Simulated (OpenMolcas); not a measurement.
## Single-point calculation, with input and output: SF$_{6}$ (part 1 of 2)

- system: SF$_{6}$
- method: HF/ANO-R0, RHF, sfX2C (OpenMolcas 26.06)

The geometry comes from this level: PBE0-D4/def2-TZVP.

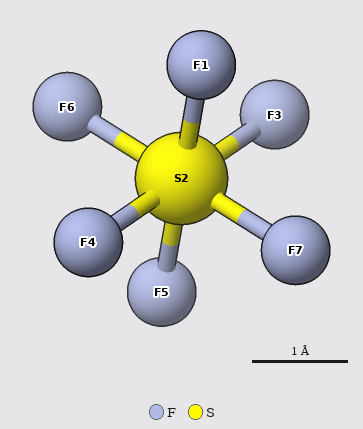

*The structure as given in the input (ball-and-stick view, seen at a tilt; atoms are numbered from 1 in the order of the input).*

Bond lengths as drawn: F–S 1.57 Å.

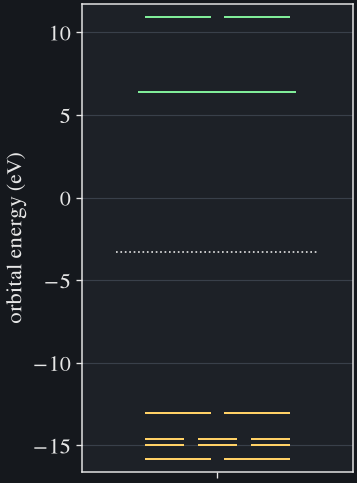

*Orbital energies near the frontier; the dotted line parts filled from empty levels, and levels within 0.02 eV of each other stand side by side.*

Highest filled −13.02 eV, lowest empty 6.40 eV, 19.42 eV apart.

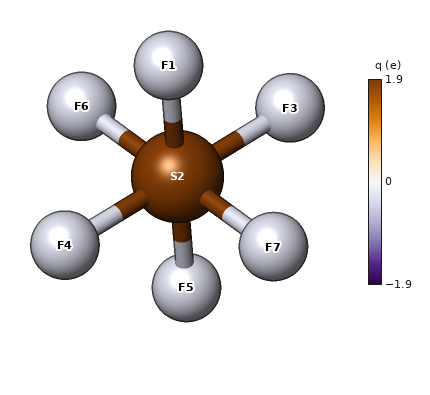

*Mulliken charges, as the colour of each atom (ball-and-stick view, seen at a tilt; atoms are numbered from 1 in the order of the input; Mulliken charges depend strongly on the basis).*

By element: F −0.31 and S +1.84 e.

These pictures come from the run below.

Input
```
>>> EXPORT MOLCAS_PRINT=2

&GATEWAY
  Coord = struct.xyz
  Basis = ANO-R0
  Group = NoSym

&SEWARD

&SCF
  PrOrbitals = 0

&LOCALISATION
  Occupied
  Freeze
  Pipek-Mezey

&LOCALISATION
  FileOrb = $Project.LocOrb
  Virtual
  Pipek-Mezey
```

File struct.xyz
```
7

F     -0.566040    -1.308390     0.646140
S      0.000000     0.000000     0.000000
F      1.164640     0.012530     1.045590
F     -1.164600    -0.012550    -1.045640
F      0.565990     1.308430    -0.646120
F     -0.879260     0.858880     0.969040
F      0.879260    -0.858900    -0.969010
```

Launch command:
```bash
export MOLCAS_MEM=1860
pymolcas step1.inp > step1.log
```

The program's output
```
--- Start Module: gateway ---

                                              &GATEWAY

                       available to each process: 1.9 GB of memory, 1 thread

++    Symmetry information:
      ---------------------

                    Character Table for C1

                             E
                    a        1  x, y, xy, Rz, z, xz, Ry, yz, Rx, I
--

++    Basis set information:
      ----------------------

      Basis set label: F.ANO-R...2S1P.

      Electronic valence basis set:
      ------------------
      Associated Effective Charge   9.000000 au
      Associated Actual Charge      9.000000 au
      Nuclear Model: Finite nucleus - Gaussian distribution
        Gaussian exponent, Xi/bohr**(-2):  5.35469E+08

      Shell  nPrim  nBasis  Cartesian Spherical Contaminant
         s      13       2        X
         p       8       1        X

      Basis set label: S.ANO-R...3S2P.

      Electronic valence basis set:
      ------------------
      Associated Effective Charge  16.000000 au
      Associated Actual Charge     16.000000 au
      Nuclear Model: Finite nucleus - Gaussian distribution
        Gaussian exponent, Xi/bohr**(-2):  4.04080E+08

      Shell  nPrim  nBasis  Cartesian Spherical Contaminant
         s      17       3        X
         p      11       2        X

      Basis set label: F.ANO-R...2S1P.

      Electronic valence basis set:
      ------------------
      Associated Effective Charge   9.000000 au
      Associated Actual Charge      9.000000 au
      Nuclear Model: Finite nucleus - Gaussian distribution
        Gaussian exponent, Xi/bohr**(-2):  5.35469E+08

      Shell  nPrim  nBasis  Cartesian Spherical Contaminant
         s      13       2        X
         p       8       1        X
--

++    Molecular structure info:
      -------------------------

                    ************************************************
                    **** Cartesian Coordinates / bohr, angstrom ****
                    ************************************************

     Center  Label                x              y              z                     x              y              z
        1      F1              -1.069661      -2.472499       1.221028             -0.566040      -1.308390       0.646140
        2      S2               0.000000       0.000000       0.000000              0.000000       0.000000       0.000000
        3      F3               2.200851       0.023678       1.975879              1.164640       0.012530       1.045590
        4      F4              -2.200775      -0.023716      -1.975973             -1.164600      -0.012550      -1.045640
        5      F5               1.069566       2.472574      -1.220990              0.565990       1.308430      -0.646120
        6      F6              -1.661561       1.623048       1.831220             -0.879260       0.858880       0.969040
        7      F7               1.661561      -1.623086      -1.831164              0.879260      -0.858900      -0.969010

                    ***************************************
                    *    InterNuclear Distances / bohr    *
                    ***************************************

               1 F1            2 S2            3 F3            4 F4            5 F5            6 F6
    1 F1       0.000000
    2 S2       2.957758        0.000000
    3 F3       4.182935        2.957770        0.000000
    4 F4       4.182914        2.957777        5.915546        0.000000
    5 F5       5.915529        2.957771        4.182925        4.182893        0.000000
    6 F6       4.182844        2.957775        4.182957        4.182978        4.182910        0.000000
    7 F7       4.182935        2.957761        4.182850        4.182893        4.182966        5.915537

               7 F7
    7 F7       0.000000

                    *******************************************
                    *    InterNuclear Distances / angstrom    *
                    *******************************************

               1 F1            2 S2            3 F3            4 F4            5 F5            6 F6
    1 F1       0.000000
    2 S2       1.565178        0.000000
    3 F3       2.213514        1.565184        0.000000
    4 F4       2.213503        1.565188        3.130372        0.000000
    5 F5       3.130363        1.565185        2.213509        2.213492        0.000000
    6 F6       2.213466        1.565187        2.213526        2.213537        2.213501        0.000000
    7 F7       2.213514        1.565180        2.213469        2.213491        2.213530        3.130367

               7 F7
    7 F7       0.000000

                    **************************************
                    *    Valence Bond Angles / degree    *
                    **************************************
                          Atom centers                 Phi
                      1 F1       2 S2       3 F3        90.00
                      1 F1       2 S2       4 F4        90.00
                      1 F1       2 S2       5 F5       180.00
                      1 F1       2 S2       6 F6        90.00
                      1 F1       2 S2       7 F7        90.00
                      3 F3       2 S2       4 F4       180.00
                      3 F3       2 S2       5 F5        90.00
                      3 F3       2 S2       6 F6        90.00
                      3 F3       2 S2       7 F7        90.00
                      4 F4       2 S2       5 F5        90.00
                      4 F4       2 S2       6 F6        90.00
                      4 F4       2 S2       7 F7        90.00
                      5 F5       2 S2       6 F6        90.00
                      5 F5       2 S2       7 F7        90.00
                      6 F6       2 S2       7 F7       180.00
--

            Nuclear Potential Energy            565.56409366 au

--- Stop Module: gateway /rc=_RC_ALL_IS_WELL_ ---

--- Start Module: seward ---

                                              &SEWARD

                       available to each process: 1.9 GB of memory, 1 thread

               SEWARD will generate:
                  Multipole Moment integrals up to order  2
                  Kinetic Energy integrals
                  Nuclear Attraction integrals (finite nuclei - Gaussian type)
                  One-Electron Hamiltonian integrals
                  Velocity integrals
                  Relativistic X2C integrals
                  Orbital angular momentum around ( -0.0000   0.0000   0.0000 )
                  Velocity quadrupole around ( -0.0000   0.0000   0.0000 )
                  Atomic mean-field integrals
                  Two-Electron Repulsion integrals

                   Integrals are discarded if absolute value <: 1.00E-14
                   Integral cutoff threshold is set to       <: 1.00E-16

            Nuclear Potential Energy            565.56409366 au

      Basis set specifications :
      Symmetry species         a
      Basis functions           39

--- Stop Module: seward /rc=_RC_ALL_IS_WELL_ ---
--- Module seward spent 2 seconds ---

--- Start Module: scf ---

                                                &SCF

                       available to each process: 1.9 GB of memory, 1 thread

++    Input section:
      --------------

      Header of the integral files:

      Cartesian coordinates in angstrom:
      -----------------------------------------------------
      No.  Label        X            Y            Z
      -----------------------------------------------------
       1   F1        -0.56604000  -1.30839000   0.64614000
       2   S2         0.00000000   0.00000000   0.00000000
       3   F3         1.16464000   0.01253000   1.04559000
       4   F4        -1.16460000  -0.01255000  -1.04564000
       5   F5         0.56599000   1.30843000  -0.64612000
       6   F6        -0.87926000   0.85888000   0.96904000
       7   F7         0.87926000  -0.85890000  -0.96901000
      -----------------------------------------------------
      Nuclear repulsion energy =  565.56409366
--

++    Orbital specifications:
      -----------------------

      Symmetry species               1
                                     a
      Frozen orbitals                0
      Occupied orbitals             35
      Secondary orbitals             4
      Deleted orbitals               0
      Total number of orbitals      39
      Number of basis functions     39
--

      Molecular charge                           0.000

++    Optimization specifications:
      ----------------------------

      SCF Algorithm: Conventional
      Minimized density differences are used
      Number of density matrices in core                 5
      Maximum number of NDDO SCF iterations            400
      Maximum number of HF SCF iterations              400
      Threshold for SCF energy change             1.00E-09
      Threshold for density matrix                1.00E-04
      Threshold for Fock matrix                   1.50E-04
      Threshold for linear dependence             1.00E-09
      Threshold at which DIIS is turned on        1.50E-01
      Maximum depth in the DIIS procedure                5
      Maximum depth in the BFGS Hessian update          30
      Threshold at which QNR/C2DIIS is turned on  7.50E-02
      Threshold for Norm(delta) (QNR/C2DIIS)      1.00E-03
      All orbitals punched on: SCFORB
--

      Input vectors read from INPORB
      Orbital file label: *Guess orbitals

++ Convergence information
                                   SCF        iterations: Energy and convergence statistics

Iter     Tot. SCF        One-elec.       Two-elec.     Energy      Max Dij or  Max Fij      DNorm      TNorm      AccCon     Time
         Energy          Energy          Energy        Change      Delta Norm                                                in Sec.
   1  -993.773746331 -2511.440880884   952.103040889   0.00E+00    4.71E-01*   2.98E-01*    1.19E+01   1.77E+02   None         0.
   2  -994.503097828 -2518.579920974   958.512729482  -7.29E-01*   6.78E-02*   3.04E-02*    3.04E+00   1.78E+02   EDIIS        0.
   3  -994.518598475 -2518.147091059   958.064398920  -1.55E-02*   2.20E-02*   1.25E-02*    4.31E-01   1.78E+02   c2DIIS       0.
   4  -994.519906879 -2518.331690753   958.247690210  -1.31E-03*   6.66E-03*   3.59E-03*    4.26E-02   1.78E+02   QNRc2DIIS    0.
   5  -994.520021744 -2518.346179102   958.262063694  -1.15E-04*   3.56E-03*   1.26E-03*    2.13E-03   1.78E+02   QNRc2DIIS    0.
   6  -994.520037357 -2518.362513225   958.278382204  -1.56E-05*   5.19E-05    3.05E-05     1.31E-04   1.78E+02   QNRc2DIIS    0.
   7  -994.520037364 -2518.361705229   958.277574201  -7.08E-09*   2.90E-06    1.89E-06     6.05E-05   1.78E+02   QNRc2DIIS    0.
   8  -994.520037364 -2518.361668388   958.277537360  -2.41E-11    1.23E-07    8.07E-08     2.53E-03   1.78E+02   QNRc2DIIS    0.

       Convergence after   8 Iterations
--

 *****************************************************************************************************************************
 *                                             SCF/KS-DFT Program, Final results                                             *
 *                                                       Final Results                                                       *
 *****************************************************************************************************************************

::    Total SCF energy                               -994.5200373641
      One-electron energy                           -2518.3616683880
      Two-electron energy                             958.2775373601
      Nuclear repulsion energy                        565.5640936638
      Kinetic energy (interpolated)                  1022.8249101035
      Virial theorem                                    0.9723267663
      Total spin, S(S+1)                                0.0000000000
      Total spin, S                                     0.0000000000
      Max non-diagonal density matrix element           0.0000000999
      Max non-diagonal Fock matrix element              0.0000000061

      No orbitals printed

++    Molecular charges:
      ------------------

      Mulliken charges per centre
      ---------------------------

                F1      S2      F3      F4      F5      F6      F7
      Total    9.3068 14.1590  9.3068  9.3068  9.3068  9.3068  9.3068

      N-E     -0.3068  1.8410 -0.3068 -0.3068 -0.3068 -0.3068 -0.3068

      Total electronic charge=   70.000000

      Total            charge=   -0.000000
--

++    Static properties:
      ------------------

      LoProp Charges per center

                   F1       S2       F3       F4       F5       F6       F7
      Nuclear      9.0000  16.0000   9.0000   9.0000   9.0000   9.0000   9.0000
      Electronic  -9.3059 -14.1644  -9.3059  -9.3059  -9.3059  -9.3059  -9.3059

      Total       -0.3059   1.8356  -0.3059  -0.3059  -0.3059  -0.3059  -0.3059
--
```

The OpenMolcas run behind this (7 atoms in its input) took 3.6 s of wall time on one thread of Arm Neoverse V2. The host was shared, so the time is rough.
